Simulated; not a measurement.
# States layer by layer in Ga₂Se₂ bilayer

The density of states of Ga₂Se₂ bilayer, projected onto the atoms of each layer (PBE-D3(BJ), 12 × 12 k-points in the plane). Symbols along the top name the layers, the dashed line is the valence edge. The brightest or darkest 1 % of values share one colour.

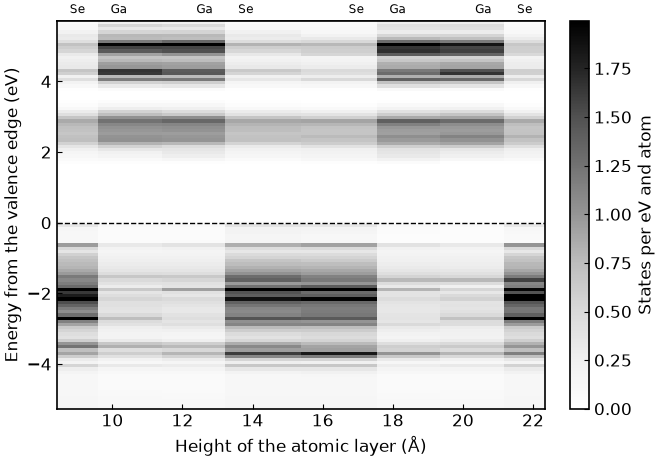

On this mesh of k-points the gap is 1.50 eV, and no layer has states in it. In the top 1 eV of the valence band the Se layers at 9.0 and 13.8 Å have the most states per atom (0.35 per eV), in the lowest 1 eV of the conduction band the Ga layers at 18.1 and 20.6 Å (0.44). The sheet is a model: the run doesn't tell whether it can be made.

Unless a measurement is named, the values are calculated.

The run (SCF, bands and DOS, PBE-D3(BJ), GaSe, 8 atoms, k-mesh 12×12×1, cutoff 420 eV) took 57 s on 4 threads of Intel Xeon at 2.50GHz (Skylake/Cascade Lake), shared host.
